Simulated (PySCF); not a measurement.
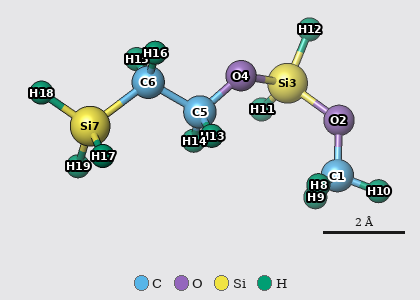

Fig. 1: The structure as given in the input (ball-and-stick view, seen at a tilt; atoms are numbered from 1 in the order of the input).

# C₃H₁₂O₂Si₂: X-ray absorption calculation

- system: C₃H₁₂O₂Si₂, SMILES CO[SiH2]OCC[SiH3]
- method: core-valence-separated TDA BHandHLYP/aug-pcX-1 H:pcseg-1 Si:def2-SVPD, K edges, non-relativistic, gas phase (PySCF 2.14.0)

The geometry comes from this level: PBE0-D3(BJ)/def2-SVP. It belongs to a series of runs on one base structure; here: H on C replaced by CH2SiH3.

### Input file
```
{"job": {"kind": "xas", "xc": "BHandHLYP", "basis": {"default": "aug-pcX-1", "H": "pcseg-1", "Si": "def2-SVPD"}}, "charge": 0, "multiplicity": 1}
C     -3.074918    -0.016051    -1.420490
O     -3.097489    -0.187963    -0.032167
Si    -1.927208    -0.952763     0.854841
O     -0.499517    -0.114659     0.941909
C      0.522896    -0.103891    -0.022898
C      1.881791    -0.139642     0.648107
Si     3.350776    -0.055687    -0.533475
H     -2.384164     0.792166    -1.721274
H     -2.774916    -0.938894    -1.952795
H     -4.084161     0.257684    -1.764095
H     -1.637151    -2.280007     0.220499
H     -2.455710    -1.044985     2.232844
H      0.428282     0.809184    -0.640115
H      0.422210    -0.966407    -0.712601
H      1.968030    -1.060697     1.249677
H      1.955407     0.701712     1.357991
H      3.325645     1.219849    -1.315512
H      4.628341    -0.122574     0.237769
H      3.314511    -1.195727    -1.502450
```

The first line tells a small driver script what to run in PySCF; the rest is the geometry in Å.

Machine: 1 CPU thread, shared host.

### Log
```
coarse grid: 16120 points
cycle   1  E = -850.4469755111  dE =  4.988e-01  |g| = 8.313e-01  |ddm| = 4.594e+00
cycle   2  E = -850.4030698573  dE =  4.391e-02  |g| = 9.983e-01  |ddm| = 1.668e+00
cycle   3  E = -850.5736366557  dE = -1.706e-01  |g| = 5.929e-02  |ddm| = 8.549e-01
cycle   4  E = -850.5742510482  dE = -6.144e-04  |g| = 2.652e-02  |ddm| = 9.065e-02
cycle   5  E = -850.5744042048  dE = -1.532e-04  |g| = 5.923e-03  |ddm| = 2.991e-02
cycle   6  E = -850.5744112034  dE = -6.999e-06  |g| = 1.894e-03  |ddm| = 7.616e-03
final grid: 144360 points
cycle   7  E = -850.6597584114  dE = -7.160e-05  |g| = 3.819e-03  |ddm| = 3.582e-02
cycle   8  E = -850.6597582358  dE =  1.757e-07  |g| = 3.817e-03  |ddm| = 6.943e-03
cycle   9  E = -850.6597609149  dE = -2.679e-06  |g| = 5.246e-04  |ddm| = 3.469e-03
cycle  10  E = -850.6597609508  dE = -3.587e-08  |g| = 2.482e-04  |ddm| = 6.943e-04
cycle  11  E = -850.6597609636  dE = -1.280e-08  |g| = 2.411e-05  |ddm| = 2.382e-04
cycle  12  E = -850.6597609638  dE = -1.726e-10  |g| = 7.938e-06  |ddm| = 5.104e-05
```

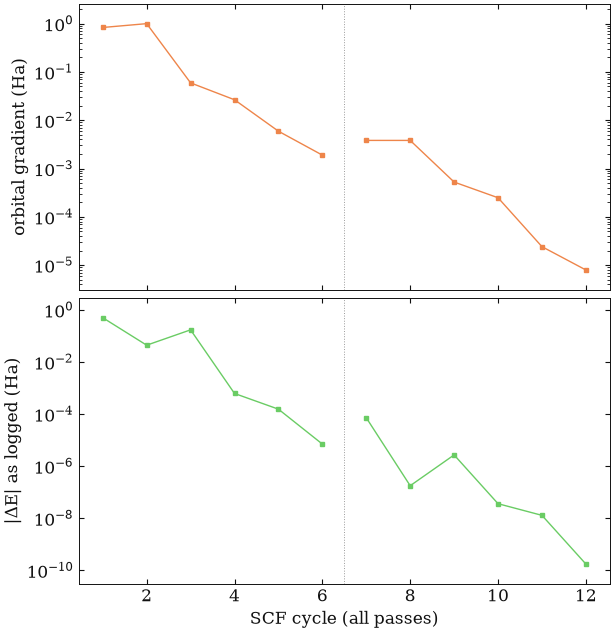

Fig. 2: Convergence of the self-consistent field: orbital gradient and size of the energy change against the SCF cycle. The dotted line marks the change from a coarse to the final integration grid. The first 6 cycles use a coarse grid, the final grid takes over at cycle 7, and the field converges after 12 cycles in all.

```
converged SCF energy = -850.6597609638

C K edge
   eV          f      from atoms
  285.333   0.01055   C5
  285.959   0.03106   C5
  286.068   0.03404   C5
  286.414   0.00201   C5
  286.682   0.00036   C5
  286.729   0.02469   C0
  286.900   0.00331   C5
  287.002   0.00005   C5
  287.072   0.03298   C4
  287.203   0.01045   C0
  287.364   0.00054   C5
  287.529   0.00288   C5
  287.580   0.03499   C0
  287.620   0.02015   C4
  287.678   0.03550   C0
  287.721   0.03757   C4

O K edge
   eV          f      from atoms
  533.082   0.00682   O1
  533.180   0.00958   O3
  533.437   0.01073   O3
  533.565   0.01139   O1
  533.705   0.01067   O1
  533.730   0.01136   O3
  534.364   0.01169   O3
  534.393   0.01683   O1
  534.597   0.00939   O3
  534.704   0.00129   O3
  534.739   0.00138   O1
  534.885   0.00060   O1
```

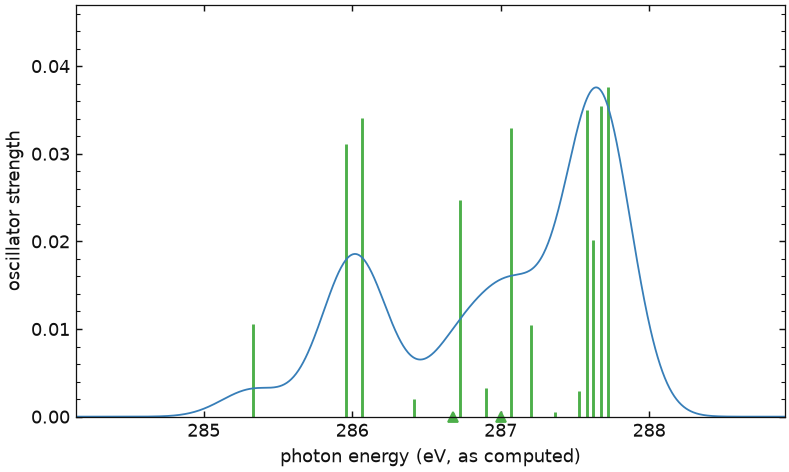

Fig. 3: Core excitations at the C K edge, with a Gaussian envelope of 0.5 eV full width. The first lies at 285.33 eV, the strongest at 287.72 eV (f = 0.038).

### Results in brief

```json
{"quantity": "outcome", "value": "converged"}
{"quantity": "total energy", "value": "−850.659761 hartree"}
{"quantity": "HOMO", "value": "−9.62 eV"}
{"quantity": "LUMO", "value": "0.58 eV"}
{"quantity": "dipole moment", "value": "1.48 D"}
{"quantity": "wall time", "value": "89 s"}
{"quantity": "peak memory", "value": "1.2 GiB"}
```
